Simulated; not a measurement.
```yaml
crystal:
  periodic: [false, false, false]
  atoms:
    - {symbol: Ge, position_ang: [-0.132172, 0.189854, 3.064415]}
    - {symbol: Ge, position_ang: [-0.397659, 0.527509, 0.678553]}
    - {symbol: Ge, position_ang: [-1.440971, -1.417635, -0.323789]}
    - {symbol: Ge, position_ang: [1.762590, 0.928714, -0.345814]}
    - {symbol: H, position_ang: [0.501348, 1.428079, 3.720661]}
    - {symbol: H, position_ang: [-1.492035, -0.082425, 3.729151]}
    - {symbol: H, position_ang: [0.785307, -1.019752, 3.310048]}
    - {symbol: H, position_ang: [-1.300197, 1.756303, 0.442811]}
    - {symbol: H, position_ang: [-1.603975, -1.225333, -1.841100]}
    - {symbol: H, position_ang: [-2.825986, -1.670548, 0.295578]}
    - {symbol: H, position_ang: [-0.559567, -2.653816, -0.077474]}
    - {symbol: H, position_ang: [2.436998, 2.163751, 0.274483]}
    - {symbol: H, position_ang: [1.612173, 1.153942, -1.859610]}
    - {symbol: H, position_ang: [2.670005, -0.291964, -0.118869]}
basis:
  gaussian: {orbitals: "def2-TZVPPD.json"}
hamiltonian: {xc: {name: B3LYP}, dispersion: d4}
```

What structure does this define?

The molecule is Ge4H10. Coordination: 4 Ge tetrahedral.

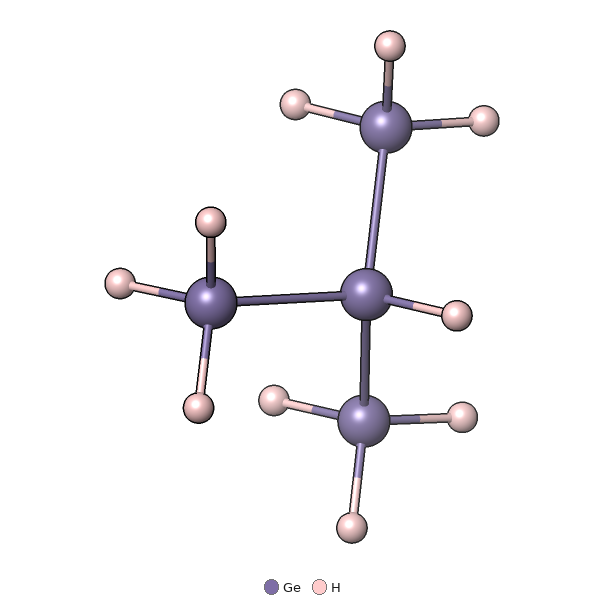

The picture comes from a calculation with the program.

The B3LYP-D4/def2-TZVPPD run behind this (14 atoms in its input) needed 1.5 s of wall time on one NVIDIA H100 GPU, with 11 threads (processor not recorded). The program was a development build.
